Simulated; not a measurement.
Redistribution: C5H10O + C3H9N → C4H9NO + C4H10

Gas-phase species: C5H10O (3-methyl-2-butanone) `CC(=O)C(C)C`, singlet; C3H9N (propylamine) `CCCN`, singlet; C4H9NO (isobutyramide) `CC(C)C(N)=O`, singlet; C4H10 (butane) `CCCC`, singlet. The partners trade CH3 for NH2; both sit on C, so the bond types are kept.

Shapes, held fixed at every level: PBE0-D4/def2-TZVP. Flexible molecules stand in one conformer, not always the lowest. Programs: an electronic-structure code. Electronic energies: no zero-point or thermal term.

```json
{"level": "PBE-D4/def2-TZVPP", "kind": "GGA", "ΔE (kJ/mol)": "-88.6", "less CCSD(T)/CBS estimate": "-8.1"}
{"level": "r2SCAN-D4/def2-TZVPP", "kind": "meta-GGA", "ΔE (kJ/mol)": "-92.2", "less CCSD(T)/CBS estimate": "-11.7"}
{"level": "wB97M-V/def2-TZVPP", "kind": "range-separated hybrid", "ΔE (kJ/mol)": "-84.7", "less CCSD(T)/CBS estimate": "-4.2"}
{"level": "wB97X-V/def2-TZVPP", "kind": "range-separated hybrid", "ΔE (kJ/mol)": "-85.3", "less CCSD(T)/CBS estimate": "-4.8"}
{"level": "B2PLYP/def2-TZVPP", "kind": "double hybrid", "ΔE (kJ/mol)": "-87.8", "less CCSD(T)/CBS estimate": "-7.3"}
{"level": "CCSD(T)/def2-TZVPP", "kind": "coupled cluster or CI", "ΔE (kJ/mol)": "-80.6", "less CCSD(T)/CBS estimate": "-0.1"}
{"level": "CCSD/def2-TZVPP", "kind": "coupled cluster or CI", "ΔE (kJ/mol)": "-80.6", "less CCSD(T)/CBS estimate": "-0.1"}
{"level": "CCSD(T)/CBS estimate", "kind": "coupled cluster or CI", "ΔE (kJ/mol)": "-80.5", "less CCSD(T)/CBS estimate": "0.0"}
```

The highest level, CCSD(T)/CBS estimate, gives ΔE = -80.5 kJ/mol; the levels span -92.2 to -80.5. The column of differences is taken from that level and isn't an error. No measured value is set beside it here. The CBS estimate extrapolates MP2 from def2-TZVPP and def2-QZVPP and adds CCSD(T) − MP2 in the triple-zeta set, cores frozen.

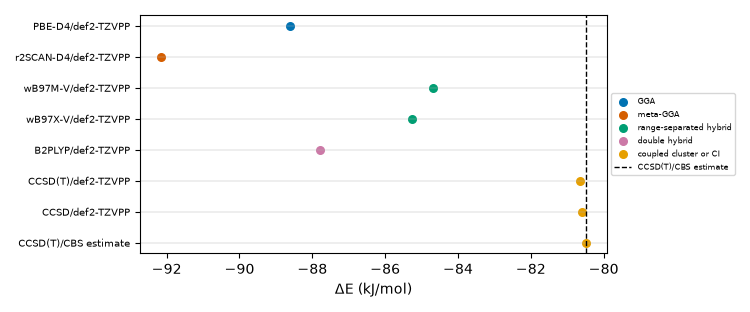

The values of the table, level by level.

Time and hardware: 31 timed runs behind this (inputs of 13 to 16 atoms) took 2.2 s to 3.1 min of wall time each (median 6 s), on 1 to 4 threads of various AMD EPYC, Arm Neoverse and Intel Xeon processors (where recorded), plus one NVIDIA H100 GPU for 17 of the runs. Some hosts and some GPUs were shared, so the times are rough. The program was a development build.
